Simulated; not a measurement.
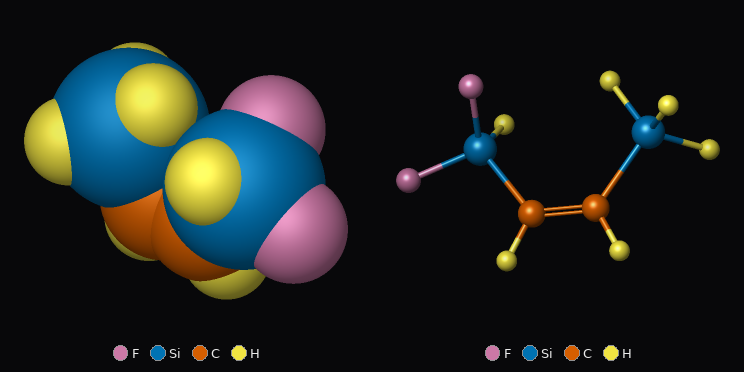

Both panels show the same species.

The computed structure is the end point of a PBE0-D4/def2-TZVP optimisation. No frequency run is at hand to confirm it as a minimum.

Count the atoms of each element.

Answer. C₂H₆F₂Si₂, 12 atoms: 2 carbon, 6 hydrogen, 2 fluorine and 2 silicon.

Describe its rings.

Answer. It has no ring.

The PBE0-D4/def2-TZVP relaxation behind this (12 atoms in its input) needed 27 s on one NVIDIA H100 GPU, with 2 threads of AMD EPYC 7R13. The host and GPU were shared, and the program was a development build.
